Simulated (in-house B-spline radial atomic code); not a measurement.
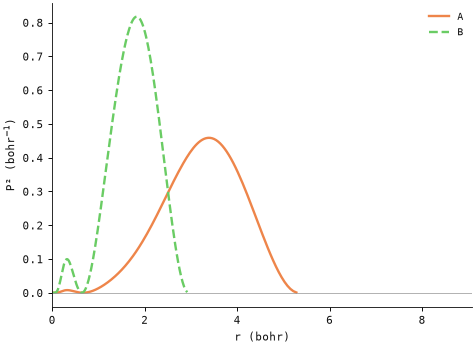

The gold ion Au⁺ in [Xe] 4f14 5d9 5f1 was computed in two surroundings: the hard spherical wall at 2.95 bohr; the hard spherical wall at 5.33 bohr. Theory: non-relativistic Hartree-Fock, average of configuration, point nucleus, hard spherical wall, basis-set limit (computed with an in-house B-spline radial code).

The plot shows P² of the 5f orbital in both runs.

**Assign A and B.**

A is the hard spherical wall at 5.33 bohr (⟨r⟩ = 3.24 bohr, eigenvalue 5.69 eV); B is the hard spherical wall at 2.95 bohr (⟨r⟩ = 1.76 bohr, eigenvalue 32.8 eV). The tighter surroundings squeeze the orbital.

Cost: of two timed runs behind this, the shorter took 0.09 s of wall time and the longer 0.1 s, on one thread (processor not recorded).
